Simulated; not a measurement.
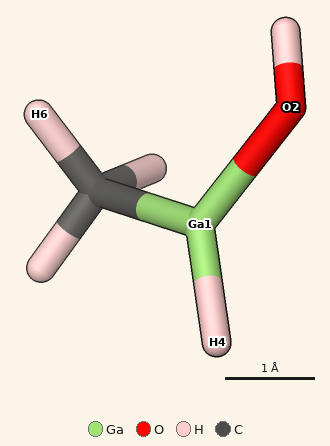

**Figure 1.** The structure as given in the input (stick view, seen at a tilt; atoms are numbered from 1 in the order of the input). Sticks mark near contacts. Bond lengths as drawn: C–Ga 1.98 Å, C–H 1.10 Å, Ga–H 1.56 Å, Ga–O 1.80 Å and H–O 0.97 Å.

Run report: CH₅GaO, molecular dynamics (part 1 of 4)

System: CH₅GaO.
Method: RKS B3LYP-D4/def2-SVP.

It belongs to a series of runs on one base structure; here: dynamics from the start. Figures and captions count atoms from 1; the log counts them from 0 in places.

The input:
```yaml
crystal:
  periodic: [false, false, false]
  atoms:
    - { symbol: Ga, position_ang: [-0.001081, -0.013783, -0.061339] }
    - { symbol: O, position_ang: [0.011201, -0.13943, 1.73393] }
    - { symbol: H, position_ang: [-0.853947, -0.20176, 2.158017] }
    - { symbol: H, position_ang: [1.452328, 0.083992, -0.633251] }
    - { symbol: C, position_ang: [-1.734827, -0.006186, -1.011649] }
    - { symbol: H, position_ang: [-2.329659, -0.893221, -0.73931] }
    - { symbol: H, position_ang: [-2.316913, 0.885923, -0.726714] }
    - { symbol: H, position_ang: [-1.598302, 0.003064, -2.103285] }
basis:
  gaussian: { orbitals: def2-SVP }
hamiltonian:
  xc: b3lyp
  dispersion: d4
md:
  timestep: 0.5
  n_steps: 150
  ensemble: nvt_langevin
  temperature: 1000.0
  initial_velocities: maxwell_boltzmann
  seed: 619509
  friction: 0.001
  masses: [{ species: H, mass: 2.014 }]
```

Launched with:
```bash
dft run input.yaml --threads 1 --pin off --max-ram 2048MiB --backend cpu --events-out ev --progress --plain --runs-dir out
```

Output:
```
Engine: dft, aarch64-unknown-linux-gnu
Functional definition: B3LYP
  parameter a0 = 0.2
  parameter ax = 0.72
  parameter ac = 0.81
  exchange = (1 - a0 - ax)*slater_x + ax*b88_x + a0*exact_x
  correlation = (1 - ac)*vwn_rpa_c + ac*lyp_c
914 factors; integrals over basis functions are off by at most 3.8e-4 eV
mean field evaluation 1: about -55525.9219 eV, gradient 7.3e1 eV
mean field evaluation 2: about -55491.4500 eV, gradient 1.4e2 eV
mean field evaluation 4: about -55536.3932 eV, gradient 7.9e0 eV
mean field evaluation 8: about -55536.5498 eV, gradient 1.4e-1 eV
mean field evaluation 16: about -55536.5498 eV, gradient 2.1e-5 eV
mean field -55536.54978241 eV, -2040.9305604779 hartree, gradient 2.1e-5 eV, S^2 0.000000; 0 other end points of the search recorded, 0 dependent functions left out
the calculation of the forces begins
reference -55536.55001061 eV, -2040.9305688641 hartree; 25, 25 occupied and 60, 60 virtual orbitals, 914 factors
md step     0: t =     0.00 fs  T =   875.0 K  F+E_penalty+E_count = -55536.73571844 eV  E_kin = 0.904820 eV  (25 SCF iters)
these checks for a lower state are left out or cut short: starts, cluster_reference, orbital_swaps, neighbouring_geometries, increment
914 factors; integrals over basis functions are off by at most 3.9e-4 eV
mean field -55536.53875207 eV, -2040.9301551205 hartree, gradient 7.1e-5 eV, S^2 0.000000; 0 other end points of the search recorded, 0 dependent functions left out
the calculation of the forces begins
reference -55536.53898112 eV, -2040.9301635380 hartree; 25, 25 occupied and 60, 60 virtual orbitals, 914 factors
md step     1: t =     0.50 fs  T =   853.4 K  F+E_penalty+E_count = -55536.72468967 eV  E_kin = 0.882513 eV  (25 SCF iters, 3 dispersion substeps)
[... from here on the SCF iterations and repeated set-up lines of each step are left out, up to the last step ...]
md step     2: t =     1.00 fs  T =   816.5 K  F+E_penalty+E_count = -55536.69489989 eV  E_kin = 0.844346 eV  (25 SCF iters, 3 dispersion substeps)
md step     3: t =     1.50 fs  T =   763.0 K  F+E_penalty+E_count = -55536.65189655 eV  E_kin = 0.788974 eV  (25 SCF iters, 3 dispersion substeps)
md step     4: t =     2.00 fs  T =   727.3 K  F+E_penalty+E_count = -55536.60228737 eV  E_kin = 0.752058 eV  (25 SCF iters, 3 dispersion substeps)
md step     5: t =     2.50 fs  T =   695.0 K  F+E_penalty+E_count = -55536.55236448 eV  E_kin = 0.718697 eV  (25 SCF iters, 3 dispersion substeps)
md step     6: t =     3.00 fs  T =   674.2 K  F+E_penalty+E_count = -55536.50655849 eV  E_kin = 0.697160 eV  (25 SCF iters, 3 dispersion substeps)
md step     7: t =     3.50 fs  T =   639.5 K  F+E_penalty+E_count = -55536.46894247 eV  E_kin = 0.661286 eV  (25 SCF iters, 3 dispersion substeps)
md step     8: t =     4.00 fs  T =   631.5 K  F+E_penalty+E_count = -55536.44315998 eV  E_kin = 0.653014 eV  (25 SCF iters, 3 dispersion substeps)
md step     9: t =     4.50 fs  T =   632.9 K  F+E_penalty+E_count = -55536.42952717 eV  E_kin = 0.654520 eV  (25 SCF iters, 3 dispersion substeps)
md step    10: t =     5.00 fs  T =   628.0 K  F+E_penalty+E_count = -55536.42571032 eV  E_kin = 0.649360 eV  (25 SCF iters, 3 dispersion substeps)
md step    11: t =     5.50 fs  T =   641.0 K  F+E_penalty+E_count = -55536.42807286 eV  E_kin = 0.662890 eV  (25 SCF iters, 3 dispersion substeps)
md step    12: t =     6.00 fs  T =   631.2 K  F+E_penalty+E_count = -55536.43064931 eV  E_kin = 0.652738 eV  (25 SCF iters, 3 dispersion substeps)
md step    13: t =     6.50 fs  T =   651.9 K  F+E_penalty+E_count = -55536.42745242 eV  E_kin = 0.674097 eV  (25 SCF iters, 3 dispersion substeps)
md step    14: t =     7.00 fs  T =   639.7 K  F+E_penalty+E_count = -55536.41107560 eV  E_kin = 0.661474 eV  (25 SCF iters, 3 dispersion substeps)
md step    15: t =     7.50 fs  T =   599.8 K  F+E_penalty+E_count = -55536.37495614 eV  E_kin = 0.620225 eV  (25 SCF iters, 3 dispersion substeps)
md step    16: t =     8.00 fs  T =   553.2 K  F+E_penalty+E_count = -55536.31844814 eV  E_kin = 0.572030 eV  (25 SCF iters, 3 dispersion substeps)
md step    17: t =     8.50 fs  T =   503.5 K  F+E_penalty+E_count = -55536.24762661 eV  E_kin = 0.520697 eV  (25 SCF iters, 3 dispersion substeps)
md step    18: t =     9.00 fs  T =   440.7 K  F+E_penalty+E_count = -55536.17509716 eV  E_kin = 0.455692 eV  (26 SCF iters, 3 dispersion substeps)
md step    19: t =     9.50 fs  T =   398.0 K  F+E_penalty+E_count = -55536.11802823 eV  E_kin = 0.411593 eV  (27 SCF iters, 3 dispersion substeps)
md step    20: t =    10.00 fs  T =   358.7 K  F+E_penalty+E_count = -55536.08981071 eV  E_kin = 0.370950 eV  (26 SCF iters, 3 dispersion substeps)
md step    21: t =    10.50 fs  T =   363.8 K  F+E_penalty+E_count = -55536.09433893 eV  E_kin = 0.376241 eV  (26 SCF iters, 3 dispersion substeps)
md step    22: t =    11.00 fs  T =   382.8 K  F+E_penalty+E_count = -55536.12047172 eV  E_kin = 0.395804 eV  (25 SCF iters, 3 dispersion substeps)
md step    23: t =    11.50 fs  T =   422.3 K  F+E_penalty+E_count = -55536.15212461 eV  E_kin = 0.436690 eV  (25 SCF iters, 3 dispersion substeps)
md step    24: t =    12.00 fs  T =   450.4 K  F+E_penalty+E_count = -55536.17486923 eV  E_kin = 0.465754 eV  (26 SCF iters, 3 dispersion substeps)
md step    25: t =    12.50 fs  T =   446.6 K  F+E_penalty+E_count = -55536.17975488 eV  E_kin = 0.461833 eV  (26 SCF iters, 3 dispersion substeps)
md step    26: t =    13.00 fs  T =   426.0 K  F+E_penalty+E_count = -55536.16625636 eV  E_kin = 0.440508 eV  (25 SCF iters, 3 dispersion substeps)
md step    27: t =    13.50 fs  T =   402.4 K  F+E_penalty+E_count = -55536.13868531 eV  E_kin = 0.416161 eV  (26 SCF iters, 3 dispersion substeps)
md step    28: t =    14.00 fs  T =   363.4 K  F+E_penalty+E_count = -55536.10350639 eV  E_kin = 0.375740 eV  (26 SCF iters, 3 dispersion substeps)
md step    29: t =    14.50 fs  T =   318.5 K  F+E_penalty+E_count = -55536.06789213 eV  E_kin = 0.329367 eV  (26 SCF iters, 3 dispersion substeps)
md step    30: t =    15.00 fs  T =   304.6 K  F+E_penalty+E_count = -55536.03885941 eV  E_kin = 0.314995 eV  (26 SCF iters, 3 dispersion substeps)
md step    31: t =    15.50 fs  T =   290.5 K  F+E_penalty+E_count = -55536.02063152 eV  E_kin = 0.300401 eV  (26 SCF iters, 3 dispersion substeps)
md step    32: t =    16.00 fs  T =   283.2 K  F+E_penalty+E_count = -55536.01484534 eV  E_kin = 0.292839 eV  (25 SCF iters, 3 dispersion substeps)
md step    33: t =    16.50 fs  T =   293.5 K  F+E_penalty+E_count = -55536.02289520 eV  E_kin = 0.303496 eV  (27 SCF iters, 3 dispersion substeps)
md step    34: t =    17.00 fs  T =   327.7 K  F+E_penalty+E_count = -55536.04481060 eV  E_kin = 0.338878 eV  (26 SCF iters, 3 dispersion substeps)
md step    35: t =    17.50 fs  T =   350.3 K  F+E_penalty+E_count = -55536.07846470 eV  E_kin = 0.362270 eV  (25 SCF iters, 3 dispersion substeps)
md step    36: t =    18.00 fs  T =   383.9 K  F+E_penalty+E_count = -55536.11973429 eV  E_kin = 0.397003 eV  (26 SCF iters, 3 dispersion substeps)
md step    37: t =    18.50 fs  T =   422.7 K  F+E_penalty+E_count = -55536.16263935 eV  E_kin = 0.437155 eV  (25 SCF iters, 3 dispersion substeps)
md step    38: t =    19.00 fs  T =   457.0 K  F+E_penalty+E_count = -55536.19916245 eV  E_kin = 0.472554 eV  (26 SCF iters, 3 dispersion substeps)
md step    39: t =    19.50 fs  T =   475.1 K  F+E_penalty+E_count = -55536.22148047 eV  E_kin = 0.491240 eV  (25 SCF iters, 3 dispersion substeps)
md step    40: t =    20.00 fs  T =   491.5 K  F+E_penalty+E_count = -55536.22364856 eV  E_kin = 0.508266 eV  (25 SCF iters, 3 dispersion substeps)
md step    41: t =    20.50 fs  T =   465.9 K  F+E_penalty+E_count = -55536.20403254 eV  E_kin = 0.481798 eV  (26 SCF iters, 3 dispersion substeps)
md step    42: t =    21.00 fs  T =   438.1 K  F+E_penalty+E_count = -55536.17016945 eV  E_kin = 0.453049 eV  (25 SCF iters, 3 dispersion substeps)
md step    43: t =    21.50 fs  T =   410.7 K  F+E_penalty+E_count = -55536.13577718 eV  E_kin = 0.424722 eV  (25 SCF iters, 3 dispersion substeps)
md step    44: t =    22.00 fs  T =   386.5 K  F+E_penalty+E_count = -55536.11521336 eV  E_kin = 0.399659 eV  (25 SCF iters, 3 dispersion substeps)
md step    45: t =    22.50 fs  T =   382.7 K  F+E_penalty+E_count = -55536.11927203 eV  E_kin = 0.395722 eV  (25 SCF iters, 3 dispersion substeps)
md step    46: t =    23.00 fs  T =   407.9 K  F+E_penalty+E_count = -55536.14798187 eV  E_kin = 0.421805 eV  (25 SCF iters, 3 dispersion substeps)
md step    47: t =    23.50 fs  T =   438.3 K  F+E_penalty+E_count = -55536.19039978 eV  E_kin = 0.453211 eV  (25 SCF iters, 3 dispersion substeps)
md step    48: t =    24.00 fs  T =   482.8 K  F+E_penalty+E_count = -55536.23243091 eV  E_kin = 0.499304 eV  (25 SCF iters, 3 dispersion substeps)
md step    49: t =    24.50 fs  T =   484.6 K  F+E_penalty+E_count = -55536.26034248 eV  E_kin = 0.501148 eV  (25 SCF iters, 3 dispersion substeps)
md step    50: t =    25.00 fs  T =   481.4 K  F+E_penalty+E_count = -55536.26813826 eV  E_kin = 0.497856 eV  (25 SCF iters, 3 dispersion substeps)
md step    51: t =    25.50 fs  T =   480.2 K  F+E_penalty+E_count = -55536.25808260 eV  E_kin = 0.496596 eV  (25 SCF iters, 3 dispersion substeps)
md step    52: t =    26.00 fs  T =   444.5 K  F+E_penalty+E_count = -55536.23617907 eV  E_kin = 0.459602 eV  (25 SCF iters, 3 dispersion substeps)
md step    53: t =    26.50 fs  T =   417.0 K  F+E_penalty+E_count = -55536.21103048 eV  E_kin = 0.431209 eV  (25 SCF iters, 3 dispersion substeps)
md step    54: t =    27.00 fs  T =   393.1 K  F+E_penalty+E_count = -55536.18966931 eV  E_kin = 0.406547 eV  (25 SCF iters, 3 dispersion substeps)
md step    55: t =    27.50 fs  T =   381.3 K  F+E_penalty+E_count = -55536.17560645 eV  E_kin = 0.394279 eV  (25 SCF iters, 3 dispersion substeps)
md step    56: t =    28.00 fs  T =   383.3 K  F+E_penalty+E_count = -55536.17212107 eV  E_kin = 0.396356 eV  (25 SCF iters, 3 dispersion substeps)
md step    57: t =    28.50 fs  T =   388.9 K  F+E_penalty+E_count = -55536.18158688 eV  E_kin = 0.402200 eV  (25 SCF iters, 3 dispersion substeps)
md step    58: t =    29.00 fs  T =   411.3 K  F+E_penalty+E_count = -55536.20396843 eV  E_kin = 0.425367 eV  (25 SCF iters, 3 dispersion substeps)
md step    59: t =    29.50 fs  T =   449.9 K  F+E_penalty+E_count = -55536.23705758 eV  E_kin = 0.465194 eV  (25 SCF iters, 3 dispersion substeps)
md step    60: t =    30.00 fs  T =   474.0 K  F+E_penalty+E_count = -55536.27705909 eV  E_kin = 0.490179 eV  (26 SCF iters, 3 dispersion substeps)
md step    61: t =    30.50 fs  T =   527.8 K  F+E_penalty+E_count = -55536.31943196 eV  E_kin = 0.545815 eV  (25 SCF iters, 3 dispersion substeps)
md step    62: t =    31.00 fs  T =   539.2 K  F+E_penalty+E_count = -55536.35733887 eV  E_kin = 0.557587 eV  (26 SCF iters, 3 dispersion substeps)
md step    63: t =    31.50 fs  T =   553.0 K  F+E_penalty+E_count = -55536.38387738 eV  E_kin = 0.571818 eV  (25 SCF iters, 3 dispersion substeps)
md step    64: t =    32.00 fs  T =   560.0 K  F+E_penalty+E_count = -55536.39319817 eV  E_kin = 0.579094 eV  (25 SCF iters, 3 dispersion substeps)
md step    65: t =    32.50 fs  T =   535.7 K  F+E_penalty+E_count = -55536.38306233 eV  E_kin = 0.553945 eV  (25 SCF iters, 3 dispersion substeps)
md step    66: t =    33.00 fs  T =   515.1 K  F+E_penalty+E_count = -55536.35753895 eV  E_kin = 0.532632 eV  (25 SCF iters, 3 dispersion substeps)
md step    67: t =    33.50 fs  T =   473.3 K  F+E_penalty+E_count = -55536.32677361 eV  E_kin = 0.489450 eV  (26 SCF iters, 3 dispersion substeps)
md step    68: t =    34.00 fs  T =   467.1 K  F+E_penalty+E_count = -55536.30532468 eV  E_kin = 0.483037 eV  (25 SCF iters, 3 dispersion substeps)
md step    69: t =    34.50 fs  T =   470.3 K  F+E_penalty+E_count = -55536.30442976 eV  E_kin = 0.486315 eV  (26 SCF iters, 3 dispersion substeps)
md step    70: t =    35.00 fs  T =   491.5 K  F+E_penalty+E_count = -55536.32375828 eV  E_kin = 0.508220 eV  (25 SCF iters, 3 dispersion substeps)
md step    71: t =    35.50 fs  T =   514.8 K  F+E_penalty+E_count = -55536.35334440 eV  E_kin = 0.532340 eV  (27 SCF iters, 3 dispersion substeps)
md step    72: t =    36.00 fs  T =   531.5 K  F+E_penalty+E_count = -55536.37881399 eV  E_kin = 0.549639 eV  (26 SCF iters, 3 dispersion substeps)
md step    73: t =    36.50 fs  T =   535.7 K  F+E_penalty+E_count = -55536.38837299 eV  E_kin = 0.553980 eV  (25 SCF iters, 3 dispersion substeps)
md step    74: t =    37.00 fs  T =   506.9 K  F+E_penalty+E_count = -55536.37767427 eV  E_kin = 0.524163 eV  (25 SCF iters, 3 dispersion substeps)
md step    75: t =    37.50 fs  T =   491.2 K  F+E_penalty+E_count = -55536.35034399 eV  E_kin = 0.507898 eV  (25 SCF iters, 3 dispersion substeps)
md step    76: t =    38.00 fs  T =   459.2 K  F+E_penalty+E_count = -55536.31264201 eV  E_kin = 0.474868 eV  (25 SCF iters, 3 dispersion substeps)
md step    77: t =    38.50 fs  T =   428.8 K  F+E_penalty+E_count = -55536.27146406 eV  E_kin = 0.443368 eV  (25 SCF iters, 3 dispersion substeps)
md step    78: t =    39.00 fs  T =   399.0 K  F+E_penalty+E_count = -55536.23534930 eV  E_kin = 0.412628 eV  (25 SCF iters, 3 dispersion substeps)
md step    79: t =    39.50 fs  T =   374.4 K  F+E_penalty+E_count = -55536.21147488 eV  E_kin = 0.387145 eV  (25 SCF iters, 3 dispersion substeps)
md step    80: t =    40.00 fs  T =   362.8 K  F+E_penalty+E_count = -55536.20443926 eV  E_kin = 0.375153 eV  (26 SCF iters, 3 dispersion substeps)
md step    81: t =    40.50 fs  T =   374.6 K  F+E_penalty+E_count = -55536.21548351 eV  E_kin = 0.387379 eV  (26 SCF iters, 3 dispersion substeps)
md step    82: t =    41.00 fs  T =   413.3 K  F+E_penalty+E_count = -55536.24364540 eV  E_kin = 0.427411 eV  (26 SCF iters, 3 dispersion substeps)
md step    83: t =    41.50 fs  T =   470.1 K  F+E_penalty+E_count = -55536.28397970 eV  E_kin = 0.486078 eV  (27 SCF iters, 3 dispersion substeps)
md step    84: t =    42.00 fs  T =   507.1 K  F+E_penalty+E_count = -55536.32702035 eV  E_kin = 0.524412 eV  (26 SCF iters, 3 dispersion substeps)
md step    85: t =    42.50 fs  T =   530.4 K  F+E_penalty+E_count = -55536.36251363 eV  E_kin = 0.548524 eV  (26 SCF iters, 3 dispersion substeps)
md step    86: t =    43.00 fs  T =   564.1 K  F+E_penalty+E_count = -55536.38116935 eV  E_kin = 0.583293 eV  (26 SCF iters, 3 dispersion substeps)
md step    87: t =    43.50 fs  T =   561.0 K  F+E_penalty+E_count = -55536.37528446 eV  E_kin = 0.580082 eV  (26 SCF iters, 3 dispersion substeps)
md step    88: t =    44.00 fs  T =   530.3 K  F+E_penalty+E_count = -55536.34461712 eV  E_kin = 0.548399 eV  (26 SCF iters, 3 dispersion substeps)
md step    89: t =    44.50 fs  T =   484.2 K  F+E_penalty+E_count = -55536.29864339 eV  E_kin = 0.500671 eV  (26 SCF iters, 3 dispersion substeps)
md step    90: t =    45.00 fs  T =   440.1 K  F+E_penalty+E_count = -55536.25217017 eV  E_kin = 0.455062 eV  (26 SCF iters, 3 dispersion substeps)
md step    91: t =    45.50 fs  T =   404.9 K  F+E_penalty+E_count = -55536.22324927 eV  E_kin = 0.418700 eV  (26 SCF iters, 3 dispersion substeps)
md step    92: t =    46.00 fs  T =   415.4 K  F+E_penalty+E_count = -55536.22437599 eV  E_kin = 0.429571 eV  (25 SCF iters, 3 dispersion substeps)
md step    93: t =    46.50 fs  T =   450.0 K  F+E_penalty+E_count = -55536.25477849 eV  E_kin = 0.465333 eV  (25 SCF iters, 3 dispersion substeps)
md step    94: t =    47.00 fs  T =   495.7 K  F+E_penalty+E_count = -55536.30257805 eV  E_kin = 0.512640 eV  (25 SCF iters, 3 dispersion substeps)
md step    95: t =    47.50 fs  T =   541.8 K  F+E_penalty+E_count = -55536.35015859 eV  E_kin = 0.560274 eV  (25 SCF iters, 3 dispersion substeps)
md step    96: t =    48.00 fs  T =   570.9 K  F+E_penalty+E_count = -55536.38444639 eV  E_kin = 0.590328 eV  (25 SCF iters, 3 dispersion substeps)
md step    97: t =    48.50 fs  T =   576.2 K  F+E_penalty+E_count = -55536.39962310 eV  E_kin = 0.595799 eV  (26 SCF iters, 3 dispersion substeps)
md step    98: t =    49.00 fs  T =   575.3 K  F+E_penalty+E_count = -55536.39685515 eV  E_kin = 0.594918 eV  (26 SCF iters, 3 dispersion substeps)
md step    99: t =    49.50 fs  T =   554.7 K  F+E_penalty+E_count = -55536.38051498 eV  E_kin = 0.573617 eV  (25 SCF iters, 3 dispersion substeps)
md step   100: t =    50.00 fs  T =   530.7 K  F+E_penalty+E_count = -55536.35684430 eV  E_kin = 0.548779 eV  (25 SCF iters, 3 dispersion substeps)
md step   101: t =    50.50 fs  T =   500.9 K  F+E_penalty+E_count = -55536.33226784 eV  E_kin = 0.517991 eV  (26 SCF iters, 3 dispersion substeps)
md step   102: t =    51.00 fs  T =   490.9 K  F+E_penalty+E_count = -55536.31115262 eV  E_kin = 0.507599 eV  (25 SCF iters, 3 dispersion substeps)
md step   103: t =    51.50 fs  T =   486.3 K  F+E_penalty+E_count = -55536.29734297 eV  E_kin = 0.502873 eV  (25 SCF iters, 3 dispersion substeps)
md step   104: t =    52.00 fs  T =   487.2 K  F+E_penalty+E_count = -55536.29327575 eV  E_kin = 0.503769 eV  (25 SCF iters, 3 dispersion substeps)
md step   105: t =    52.50 fs  T =   489.6 K  F+E_penalty+E_count = -55536.29957757 eV  E_kin = 0.506304 eV  (28 SCF iters, 3 dispersion substeps)
md step   106: t =    53.00 fs  T =   492.9 K  F+E_penalty+E_count = -55536.31471320 eV  E_kin = 0.509746 eV  (25 SCF iters, 3 dispersion substeps)
md step   107: t =    53.50 fs  T =   509.1 K  F+E_penalty+E_count = -55536.33464295 eV  E_kin = 0.526443 eV  (25 SCF iters, 3 dispersion substeps)
md step   108: t =    54.00 fs  T =   529.5 K  F+E_penalty+E_count = -55536.35567832 eV  E_kin = 0.547544 eV  (25 SCF iters, 3 dispersion substeps)
md step   109: t =    54.50 fs  T =   557.9 K  F+E_penalty+E_count = -55536.37206299 eV  E_kin = 0.576882 eV  (25 SCF iters, 3 dispersion substeps)
md step   110: t =    55.00 fs  T =   590.6 K  F+E_penalty+E_count = -55536.37628157 eV  E_kin = 0.610713 eV  (25 SCF iters, 3 dispersion substeps)
md step   111: t =    55.50 fs  T =   595.6 K  F+E_penalty+E_count = -55536.36394020 eV  E_kin = 0.615906 eV  (26 SCF iters, 3 dispersion substeps)
md step   112: t =    56.00 fs  T =   559.2 K  F+E_penalty+E_count = -55536.33593860 eV  E_kin = 0.578210 eV  (27 SCF iters, 3 dispersion substeps)
md step   113: t =    56.50 fs  T =   535.0 K  F+E_penalty+E_count = -55536.30049773 eV  E_kin = 0.553249 eV  (27 SCF iters, 3 dispersion substeps)
md step   114: t =    57.00 fs  T =   508.7 K  F+E_penalty+E_count = -55536.27016516 eV  E_kin = 0.526009 eV  (27 SCF iters, 3 dispersion substeps)
md step   115: t =    57.50 fs  T =   504.0 K  F+E_penalty+E_count = -55536.25647953 eV  E_kin = 0.521195 eV  (27 SCF iters, 3 dispersion substeps)
md step   116: t =    58.00 fs  T =   518.9 K  F+E_penalty+E_count = -55536.26400100 eV  E_kin = 0.536572 eV  (26 SCF iters, 3 dispersion substeps)
md step   117: t =    58.50 fs  T =   522.5 K  F+E_penalty+E_count = -55536.29057472 eV  E_kin = 0.540268 eV  (26 SCF iters, 3 dispersion substeps)
md step   118: t =    59.00 fs  T =   542.8 K  F+E_penalty+E_count = -55536.32480532 eV  E_kin = 0.561268 eV  (27 SCF iters, 3 dispersion substeps)
md step   119: t =    59.50 fs  T =   560.6 K  F+E_penalty+E_count = -55536.35147480 eV  E_kin = 0.579755 eV  (26 SCF iters, 3 dispersion substeps)
md step   120: t =    60.00 fs  T =   587.3 K  F+E_penalty+E_count = -55536.36022435 eV  E_kin = 0.607348 eV  (26 SCF iters, 3 dispersion substeps)
md step   121: t =    60.50 fs  T =   568.4 K  F+E_penalty+E_count = -55536.34698446 eV  E_kin = 0.587768 eV  (26 SCF iters, 3 dispersion substeps)
md step   122: t =    61.00 fs  T =   521.4 K  F+E_penalty+E_count = -55536.31548804 eV  E_kin = 0.539171 eV  (26 SCF iters, 3 dispersion substeps)
md step   123: t =    61.50 fs  T =   478.1 K  F+E_penalty+E_count = -55536.27293387 eV  E_kin = 0.494359 eV  (26 SCF iters, 3 dispersion substeps)
md step   124: t =    62.00 fs  T =   437.5 K  F+E_penalty+E_count = -55536.22956324 eV  E_kin = 0.452455 eV  (26 SCF iters, 3 dispersion substeps)
md step   125: t =    62.50 fs  T =   398.9 K  F+E_penalty+E_count = -55536.19461349 eV  E_kin = 0.412510 eV  (26 SCF iters, 3 dispersion substeps)
md step   126: t =    63.00 fs  T =   379.5 K  F+E_penalty+E_count = -55536.17281542 eV  E_kin = 0.392441 eV  (25 SCF iters, 3 dispersion substeps)
md step   127: t =    63.50 fs  T =   374.5 K  F+E_penalty+E_count = -55536.16598441 eV  E_kin = 0.387259 eV  (26 SCF iters, 3 dispersion substeps)
md step   128: t =    64.00 fs  T =   387.6 K  F+E_penalty+E_count = -55536.17516570 eV  E_kin = 0.400825 eV  (25 SCF iters, 3 dispersion substeps)
```

Timing: the B3LYP-D4/def2-SVP dynamics run behind this (8 atoms in its input) took 7.9 min of wall time on one thread of Arm Neoverse V1, with a peak memory of 0.17 GiB. The host was shared, and the program was a development build.
